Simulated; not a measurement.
# CH7BrSn: molecular dynamics (part 1 of 3)

CH7BrSn, computed with UKS LDA/def2-SVP.

It belongs to a series of runs on one base structure; here: dynamics from the highest image of the converged band. Figures and captions count atoms from 1; the log counts them from 0 in places.

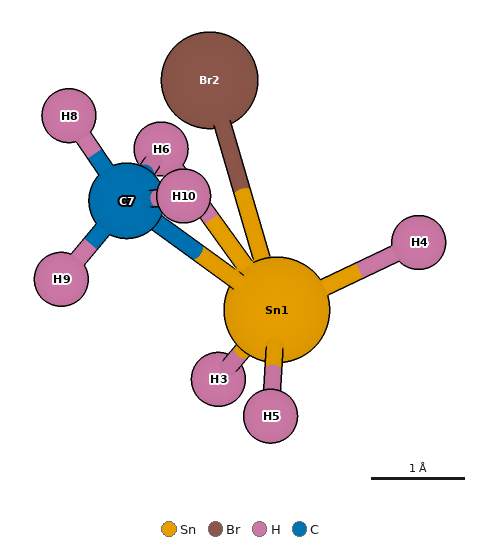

Fig. 1: The structure as given in the input (ball-and-stick view, seen at a tilt; atoms are numbered from 1 in the order of the input). Sticks mark near contacts. Bond lengths as drawn: Br–Sn 2.99 Å, C–H 1.11 to 1.33 Å, C–Sn 2.37 Å and H–Sn 1.71 to 2.15 Å.

**The input**
```yaml
crystal:
  periodic: [false, false, false]
  atoms:
    - { symbol: Sn, position_ang: [-0.471525, -1.119188, -0.239798] }
    - { symbol: Br, position_ang: [2.397715, -0.769869, 0.518685] }
    - { symbol: H, position_ang: [0.207673, -1.709908, -1.688531] }
    - { symbol: H, position_ang: [-0.512107, -2.03377, 1.199317] }
    - { symbol: H, position_ang: [-2.101108, -0.600617, -0.587489] }
    - { symbol: H, position_ang: [0.993887, 0.367429, 0.292331] }
    - { symbol: C, position_ang: [-0.042509, 1.180796, 0.1183] }
    - { symbol: H, position_ang: [0.761747, 1.902882, 0.399472] }
    - { symbol: H, position_ang: [-0.391009, 1.485969, -0.889667] }
    - { symbol: H, position_ang: [-0.842665, 1.296275, 0.877479] }
magnetization:
  spin_polarized: true
basis:
  gaussian: { orbitals: def2-SVP }
hamiltonian:
  xc: lda
md:
  timestep: 0.5
  n_steps: 200
  ensemble: nve
  temperature: 300.0
  initial_velocities: maxwell_boltzmann
  seed: 4631
```

Hardware: 4 threads of Arm Neoverse N1, 16 GiB of memory available, shared host.

Launch command:
```bash
dft run input.yaml --threads 4 --pin off --max-ram 5120MiB --backend cpu --events-out ev --progress --plain --runs-dir out
```

**What the program printed**
```
Engine: dft, aarch64-unknown-linux-gnu
Functional definition: SPW92
  exchange = slater_x
  correlation = pw_c
1200 factors; their error is unknown
mean field evaluation 1: about -76893.0333 eV, gradient 3.7e1 eV
mean field evaluation 2: about -76879.2283 eV, gradient 5.6e1 eV
mean field evaluation 4: about -76899.8010 eV, gradient 4.3e0 eV
mean field evaluation 8: about -76899.9078 eV, gradient 3.3e-1 eV
mean field evaluation 16: about -76899.8414 eV, gradient 1.4e-4 eV
mean field -76899.84141685 eV, -2826.0170474846 hartree, gradient 3.0e-5 eV, S^2 0.000000; 0 other end points of the search recorded, 0 dependent functions left out
the calculation of the forces begins
reference -76899.84145578 eV, -2826.0170489152 hartree; 35, 35 occupied and 72, 72 virtual orbitals, 1200 factors
md step     0: t =     0.00 fs  T =   300.0 K  F+E_penalty+E_count = -76899.84141685 eV  E_kin = 0.310224 eV  conserved = -76899.53119285 eV  (28 SCF iters)
these checks for a lower state are left out or cut short: starts, cluster_reference, orbital_swaps, neighbouring_geometries, increment
1200 factors; their error is unknown
mean field -76899.83398153 eV, -2826.0167742415 hartree, gradient 2.1e-5 eV, S^2 0.000000; 0 other end points of the search recorded, 0 dependent functions left out
the calculation of the forces begins
reference -76899.83402046 eV, -2826.0167756723 hartree; 35, 35 occupied and 72, 72 virtual orbitals, 1200 factors
md step     1: t =     0.50 fs  T =   292.9 K  F+E_penalty+E_count = -76899.83398153 eV  E_kin = 0.302900 eV  conserved = -76899.53108122 eV  (30 SCF iters)
[... from here on the SCF iterations and repeated set-up lines of each step are left out, up to the last step ...]
md step     2: t =     1.00 fs  T =   273.0 K  F+E_penalty+E_count = -76899.81314239 eV  E_kin = 0.282324 eV  conserved = -76899.53081795 eV  (30 SCF iters)
md step     3: t =     1.50 fs  T =   244.2 K  F+E_penalty+E_count = -76899.78303130 eV  E_kin = 0.252557 eV  conserved = -76899.53047406 eV  (30 SCF iters)
md step     4: t =     2.00 fs  T =   211.8 K  F+E_penalty+E_count = -76899.74911717 eV  E_kin = 0.219000 eV  conserved = -76899.53011675 eV  (30 SCF iters)
md step     5: t =     2.50 fs  T =   181.1 K  F+E_penalty+E_count = -76899.71711101 eV  E_kin = 0.187306 eV  conserved = -76899.52980484 eV  (30 SCF iters)
md step     6: t =     3.00 fs  T =   157.1 K  F+E_penalty+E_count = -76899.69199828 eV  E_kin = 0.162410 eV  conserved = -76899.52958796 eV  (30 SCF iters)
md step     7: t =     3.50 fs  T =   142.9 K  F+E_penalty+E_count = -76899.67723287 eV  E_kin = 0.147730 eV  conserved = -76899.52950297 eV  (30 SCF iters)
md step     8: t =     4.00 fs  T =   139.8 K  F+E_penalty+E_count = -76899.67415113 eV  E_kin = 0.144583 eV  conserved = -76899.52956850 eV  (30 SCF iters)
md step     9: t =     4.50 fs  T =   146.9 K  F+E_penalty+E_count = -76899.68170793 eV  E_kin = 0.151933 eV  conserved = -76899.52977458 eV  (30 SCF iters)
md step    10: t =     5.00 fs  T =   161.1 K  F+E_penalty+E_count = -76899.69666827 eV  E_kin = 0.166592 eV  conserved = -76899.53007673 eV  (30 SCF iters)
md step    11: t =     5.50 fs  T =   177.9 K  F+E_penalty+E_count = -76899.71433769 eV  E_kin = 0.183941 eV  conserved = -76899.53039693 eV  (30 SCF iters)
md step    12: t =     6.00 fs  T =   192.6 K  F+E_penalty+E_count = -76899.72979436 eV  E_kin = 0.199155 eV  conserved = -76899.53063920 eV  (30 SCF iters)
md step    13: t =     6.50 fs  T =   201.8 K  F+E_penalty+E_count = -76899.73937214 eV  E_kin = 0.208653 eV  conserved = -76899.53071956 eV  (30 SCF iters)
md step    14: t =     7.00 fs  T =   204.3 K  F+E_penalty+E_count = -76899.74190367 eV  E_kin = 0.211293 eV  conserved = -76899.53061061 eV  (30 SCF iters)
md step    15: t =     7.50 fs  T =   201.8 K  F+E_penalty+E_count = -76899.73907515 eV  E_kin = 0.208702 eV  conserved = -76899.53037342 eV  (30 SCF iters)
md step    16: t =     8.00 fs  T =   197.6 K  F+E_penalty+E_count = -76899.73445488 eV  E_kin = 0.204313 eV  conserved = -76899.53014218 eV  (30 SCF iters)
md step    17: t =     8.50 fs  T =   194.8 K  F+E_penalty+E_count = -76899.73145587 eV  E_kin = 0.201403 eV  conserved = -76899.53005336 eV  (30 SCF iters)
md step    18: t =     9.00 fs  T =   194.5 K  F+E_penalty+E_count = -76899.73131614 eV  E_kin = 0.201160 eV  conserved = -76899.53015570 eV  (29 SCF iters)
md step    19: t =     9.50 fs  T =   195.4 K  F+E_penalty+E_count = -76899.73238838 eV  E_kin = 0.202010 eV  conserved = -76899.53037844 eV  (30 SCF iters)
md step    20: t =    10.00 fs  T =   194.0 K  F+E_penalty+E_count = -76899.73118736 eV  E_kin = 0.200601 eV  conserved = -76899.53058617 eV  (30 SCF iters)
md step    21: t =    10.50 fs  T =   187.4 K  F+E_penalty+E_count = -76899.72441871 eV  E_kin = 0.193752 eV  conserved = -76899.53066633 eV  (30 SCF iters)
md step    22: t =    11.00 fs  T =   174.2 K  F+E_penalty+E_count = -76899.71070454 eV  E_kin = 0.180122 eV  conserved = -76899.53058259 eV  (29 SCF iters)
md step    23: t =    11.50 fs  T =   155.5 K  F+E_penalty+E_count = -76899.69119714 eV  E_kin = 0.160827 eV  conserved = -76899.53037021 eV  (30 SCF iters)
md step    24: t =    12.00 fs  T =   134.4 K  F+E_penalty+E_count = -76899.66910025 eV  E_kin = 0.139002 eV  conserved = -76899.53009828 eV  (30 SCF iters)
md step    25: t =    12.50 fs  T =   114.9 K  F+E_penalty+E_count = -76899.64861434 eV  E_kin = 0.118776 eV  conserved = -76899.52983842 eV  (30 SCF iters)
md step    26: t =    13.00 fs  T =   100.7 K  F+E_penalty+E_count = -76899.63382083 eV  E_kin = 0.104178 eV  conserved = -76899.52964302 eV  (30 SCF iters)
md step    27: t =    13.50 fs  T =    95.0 K  F+E_penalty+E_count = -76899.62782212 eV  E_kin = 0.098279 eV  conserved = -76899.52954358 eV  (30 SCF iters)
md step    28: t =    14.00 fs  T =    99.3 K  F+E_penalty+E_count = -76899.63221276 eV  E_kin = 0.102660 eV  conserved = -76899.52955280 eV  (30 SCF iters)
md step    29: t =    14.50 fs  T =   113.3 K  F+E_penalty+E_count = -76899.64685072 eV  E_kin = 0.117180 eV  conserved = -76899.52967046 eV  (30 SCF iters)
md step    30: t =    15.00 fs  T =   135.4 K  F+E_penalty+E_count = -76899.66986030 eV  E_kin = 0.139976 eV  conserved = -76899.52988462 eV  (30 SCF iters)
md step    31: t =    15.50 fs  T =   162.1 K  F+E_penalty+E_count = -76899.69784115 eV  E_kin = 0.167671 eV  conserved = -76899.53017040 eV  (30 SCF iters)
md step    32: t =    16.00 fs  T =   189.4 K  F+E_penalty+E_count = -76899.72630330 eV  E_kin = 0.195818 eV  conserved = -76899.53048481 eV  (30 SCF iters)
md step    33: t =    16.50 fs  T =   212.4 K  F+E_penalty+E_count = -76899.75038358 eV  E_kin = 0.219619 eV  conserved = -76899.53076486 eV  (30 SCF iters)
md step    34: t =    17.00 fs  T =   227.2 K  F+E_penalty+E_count = -76899.76585447 eV  E_kin = 0.234918 eV  conserved = -76899.53093605 eV  (30 SCF iters)
md step    35: t =    17.50 fs  T =   231.5 K  F+E_penalty+E_count = -76899.77028434 eV  E_kin = 0.239350 eV  conserved = -76899.53093393 eV  (30 SCF iters)
md step    36: t =    18.00 fs  T =   225.6 K  F+E_penalty+E_count = -76899.76398069 eV  E_kin = 0.233238 eV  conserved = -76899.53074251 eV  (30 SCF iters)
md step    37: t =    18.50 fs  T =   212.5 K  F+E_penalty+E_count = -76899.75015761 eV  E_kin = 0.219733 eV  conserved = -76899.53042418 eV  (30 SCF iters)
md step    38: t =    19.00 fs  T =   197.1 K  F+E_penalty+E_count = -76899.73391912 eV  E_kin = 0.203811 eV  conserved = -76899.53010829 eV  (29 SCF iters)
md step    39: t =    19.50 fs  T =   184.1 K  F+E_penalty+E_count = -76899.72027427 eV  E_kin = 0.190350 eV  conserved = -76899.52992448 eV  (30 SCF iters)
md step    40: t =    20.00 fs  T =   176.3 K  F+E_penalty+E_count = -76899.71218167 eV  E_kin = 0.182260 eV  conserved = -76899.52992197 eV  (30 SCF iters)
md step    41: t =    20.50 fs  T =   173.8 K  F+E_penalty+E_count = -76899.70980076 eV  E_kin = 0.179758 eV  conserved = -76899.53004277 eV  (30 SCF iters)
md step    42: t =    21.00 fs  T =   175.2 K  F+E_penalty+E_count = -76899.71133197 eV  E_kin = 0.181158 eV  conserved = -76899.53017423 eV  (30 SCF iters)
md step    43: t =    21.50 fs  T =   178.4 K  F+E_penalty+E_count = -76899.71469653 eV  E_kin = 0.184466 eV  conserved = -76899.53023005 eV  (30 SCF iters)
md step    44: t =    22.00 fs  T =   182.5 K  F+E_penalty+E_count = -76899.71887628 eV  E_kin = 0.188684 eV  conserved = -76899.53019251 eV  (30 SCF iters)
md step    45: t =    22.50 fs  T =   187.8 K  F+E_penalty+E_count = -76899.72425081 eV  E_kin = 0.194150 eV  conserved = -76899.53010077 eV  (30 SCF iters)
md step    46: t =    23.00 fs  T =   195.4 K  F+E_penalty+E_count = -76899.73206367 eV  E_kin = 0.202050 eV  conserved = -76899.53001332 eV  (30 SCF iters)
md step    47: t =    23.50 fs  T =   206.6 K  F+E_penalty+E_count = -76899.74356638 eV  E_kin = 0.213594 eV  conserved = -76899.52997266 eV  (30 SCF iters)
md step    48: t =    24.00 fs  T =   221.8 K  F+E_penalty+E_count = -76899.75934212 eV  E_kin = 0.229347 eV  conserved = -76899.52999551 eV  (29 SCF iters)
md step    49: t =    24.50 fs  T =   240.7 K  F+E_penalty+E_count = -76899.77900874 eV  E_kin = 0.248932 eV  conserved = -76899.53007677 eV  (30 SCF iters)
md step    50: t =    25.00 fs  T =   262.1 K  F+E_penalty+E_count = -76899.80126218 eV  E_kin = 0.271062 eV  conserved = -76899.53020044 eV  (30 SCF iters)
md step    51: t =    25.50 fs  T =   284.1 K  F+E_penalty+E_count = -76899.82410606 eV  E_kin = 0.293757 eV  conserved = -76899.53034907 eV  (30 SCF iters)
md step    52: t =    26.00 fs  T =   304.3 K  F+E_penalty+E_count = -76899.84512835 eV  E_kin = 0.314621 eV  conserved = -76899.53050694 eV  (30 SCF iters)
md step    53: t =    26.50 fs  T =   320.2 K  F+E_penalty+E_count = -76899.86177329 eV  E_kin = 0.331116 eV  conserved = -76899.53065712 eV  (30 SCF iters)
md step    54: t =    27.00 fs  T =   329.6 K  F+E_penalty+E_count = -76899.87165056 eV  E_kin = 0.340876 eV  conserved = -76899.53077418 eV  (30 SCF iters)
md step    55: t =    27.50 fs  T =   330.9 K  F+E_penalty+E_count = -76899.87297664 eV  E_kin = 0.342158 eV  conserved = -76899.53081902 eV  (30 SCF iters)
md step    56: t =    28.00 fs  T =   323.4 K  F+E_penalty+E_count = -76899.86519976 eV  E_kin = 0.334454 eV  conserved = -76899.53074594 eV  (30 SCF iters)
md step    57: t =    28.50 fs  T =   308.6 K  F+E_penalty+E_count = -76899.84968640 eV  E_kin = 0.319160 eV  conserved = -76899.53052603 eV  (30 SCF iters)
md step    58: t =    29.00 fs  T =   290.0 K  F+E_penalty+E_count = -76899.83009830 eV  E_kin = 0.299915 eV  conserved = -76899.53018303 eV  (29 SCF iters)
md step    59: t =    29.50 fs  T =   272.8 K  F+E_penalty+E_count = -76899.81193835 eV  E_kin = 0.282124 eV  conserved = -76899.52981425 eV  (30 SCF iters)
md step    60: t =    30.00 fs  T =   262.5 K  F+E_penalty+E_count = -76899.80099830 eV  E_kin = 0.271434 eV  conserved = -76899.52956442 eV  (31 SCF iters)
md step    61: t =    30.50 fs  T =   262.7 K  F+E_penalty+E_count = -76899.80116806 eV  E_kin = 0.271626 eV  conserved = -76899.52954235 eV  (31 SCF iters)
md step    62: t =    31.00 fs  T =   273.7 K  F+E_penalty+E_count = -76899.81281474 eV  E_kin = 0.283070 eV  conserved = -76899.52974504 eV  (30 SCF iters)
md step    63: t =    31.50 fs  T =   292.8 K  F+E_penalty+E_count = -76899.83283320 eV  E_kin = 0.302777 eV  conserved = -76899.53005630 eV  (30 SCF iters)
md step    64: t =    32.00 fs  T =   315.3 K  F+E_penalty+E_count = -76899.85638036 eV  E_kin = 0.326055 eV  conserved = -76899.53032510 eV  (30 SCF iters)
md step    65: t =    32.50 fs  T =   337.2 K  F+E_penalty+E_count = -76899.87914987 eV  E_kin = 0.348693 eV  conserved = -76899.53045720 eV  (30 SCF iters)
md step    66: t =    33.00 fs  T =   356.3 K  F+E_penalty+E_count = -76899.89885729 eV  E_kin = 0.368410 eV  conserved = -76899.53044762 eV  (30 SCF iters)
md step    67: t =    33.50 fs  T =   372.4 K  F+E_penalty+E_count = -76899.91539837 eV  E_kin = 0.385043 eV  conserved = -76899.53035492 eV  (30 SCF iters)
md step    68: t =    34.00 fs  T =   386.6 K  F+E_penalty+E_count = -76899.93002738 eV  E_kin = 0.399776 eV  conserved = -76899.53025141 eV  (30 SCF iters)
md step    69: t =    34.50 fs  T =   400.4 K  F+E_penalty+E_count = -76899.94427649 eV  E_kin = 0.414090 eV  conserved = -76899.53018607 eV  (30 SCF iters)
md step    70: t =    35.00 fs  T =   414.9 K  F+E_penalty+E_count = -76899.95917585 eV  E_kin = 0.429001 eV  conserved = -76899.53017509 eV  (29 SCF iters)
md step    71: t =    35.50 fs  T =   430.1 K  F+E_penalty+E_count = -76899.97495827 eV  E_kin = 0.444747 eV  conserved = -76899.53021140 eV  (29 SCF iters)
md step    72: t =    36.00 fs  T =   445.7 K  F+E_penalty+E_count = -76899.99113893 eV  E_kin = 0.460861 eV  conserved = -76899.53027749 eV  (29 SCF iters)
md step    73: t =    36.50 fs  T =   460.7 K  F+E_penalty+E_count = -76900.00676484 eV  E_kin = 0.476408 eV  conserved = -76899.53035650 eV  (29 SCF iters)
md step    74: t =    37.00 fs  T =   474.1 K  F+E_penalty+E_count = -76900.02067588 eV  E_kin = 0.490240 eV  conserved = -76899.53043563 eV  (29 SCF iters)
md step    75: t =    37.50 fs  T =   484.7 K  F+E_penalty+E_count = -76900.03173457 eV  E_kin = 0.501235 eV  conserved = -76899.53049947 eV  (29 SCF iters)
md step    76: t =    38.00 fs  T =   491.8 K  F+E_penalty+E_count = -76900.03908973 eV  E_kin = 0.508564 eV  conserved = -76899.53052584 eV  (29 SCF iters)
md step    77: t =    38.50 fs  T =   495.2 K  F+E_penalty+E_count = -76900.04254367 eV  E_kin = 0.512060 eV  conserved = -76899.53048400 eV  (30 SCF iters)
md step    78: t =    39.00 fs  T =   495.8 K  F+E_penalty+E_count = -76900.04301966 eV  E_kin = 0.512673 eV  conserved = -76899.53034710 eV  (28 SCF iters)
md step    79: t =    39.50 fs  T =   495.9 K  F+E_penalty+E_count = -76900.04293556 eV  E_kin = 0.512820 eV  conserved = -76899.53011601 eV  (30 SCF iters)
md step    80: t =    40.00 fs  T =   499.3 K  F+E_penalty+E_count = -76900.04611289 eV  E_kin = 0.516267 eV  conserved = -76899.52984581 eV  (30 SCF iters)
md step    81: t =    40.50 fs  T =   509.8 K  F+E_penalty+E_count = -76900.05686456 eV  E_kin = 0.527220 eV  conserved = -76899.52964446 eV  (30 SCF iters)
md step    82: t =    41.00 fs  T =   530.6 K  F+E_penalty+E_count = -76900.07833029 eV  E_kin = 0.548707 eV  conserved = -76899.52962324 eV  (30 SCF iters)
md step    83: t =    41.50 fs  T =   561.8 K  F+E_penalty+E_count = -76900.11081210 eV  E_kin = 0.580989 eV  conserved = -76899.52982264 eV  (30 SCF iters)
md step    84: t =    42.00 fs  T =   600.6 K  F+E_penalty+E_count = -76900.15119356 eV  E_kin = 0.621021 eV  conserved = -76899.53017289 eV  (29 SCF iters)
md step    85: t =    42.50 fs  T =   641.6 K  F+E_penalty+E_count = -76900.19399073 eV  E_kin = 0.663458 eV  conserved = -76899.53053309 eV  (30 SCF iters)
md step    86: t =    43.00 fs  T =   679.5 K  F+E_penalty+E_count = -76900.23347299 eV  E_kin = 0.702697 eV  conserved = -76899.53077635 eV  (30 SCF iters)
md step    87: t =    43.50 fs  T =   710.5 K  F+E_penalty+E_count = -76900.26561349 eV  E_kin = 0.734761 eV  conserved = -76899.53085199 eV  (30 SCF iters)
md step    88: t =    44.00 fs  T =   733.2 K  F+E_penalty+E_count = -76900.28892757 eV  E_kin = 0.758139 eV  conserved = -76899.53078853 eV  (30 SCF iters)
md step    89: t =    44.50 fs  T =   748.0 K  F+E_penalty+E_count = -76900.30411826 eV  E_kin = 0.773466 eV  conserved = -76899.53065198 eV  (30 SCF iters)
```

Cost: the LDA/def2-SVP dynamics run behind this (10 atoms in its input) needed 5.1 min on 4 threads of Arm Neoverse N1. The machine was shared, and the program was a development build.
